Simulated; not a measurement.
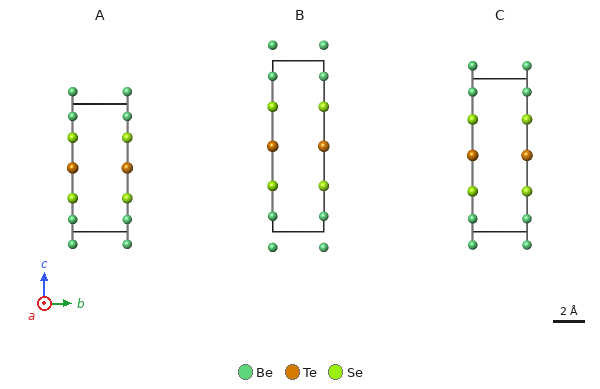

3 geometries from one relaxation of a crystal of Be₂TeSe₂ (a generated structure, set up in P6/mmm) (coarse preliminary run), in shuffled order. A ball-and-stick model of the cell of the calculation, seen along the a axis.

Method: DFT PBE, scalar-relativistic, plane waves, PAW. Set-up: plane-wave cutoff 420 eV; k-point mesh 6 × 6 × 2; occupations gaussian; smearing width 0.1 eV; no spin polarisation; cell and atoms relaxed; force threshold 0.04 eV/Å; at most 70 steps.

Question: Order the frames from highest to lowest energy.

Answer: A, C, B. They are steps 0, 4, 13, at +4427 meV per atom, +429 meV per atom relative to the last. The largest moves relative to the cell, 0.067 Å, are those of Be and Se atoms. By element the largest moves are Be 0.067 Å, Se 0.066 Å. Te stays in place. The volume changes by +17.2 %, with a = b 4.143 → 3.876 Å (−6.4 %), c 8.405 → 11.251 Å (+33.9 %). Some distances before and after: Se–Te 1.992 → 2.600 Å, Be–Se 1.396 → 2.001 Å, Be–Be 1.631 → 2.049 Å. The space group stays P6/mmm (No. 191). The energy falls by 4427 meV per atom in 11 accepted moves (13 points after the start). The largest force component goes from 24 to 0.0044 eV/Å. The pressure goes from 69.89 to −0.02 GPa. At 2 points the geometry stayed and the basis and grid were re-selected for the new cell (energy shift of 30.0 meV per atom at most each time). Cost: 45 s on 1 thread of Intel(R) Xeon(R) 6975P-C (Granite Rapids), on a shared host, peak memory 0.5 GiB.

Limits of the set-up: the k-point mesh is coarse for a cell with partly filled bands.
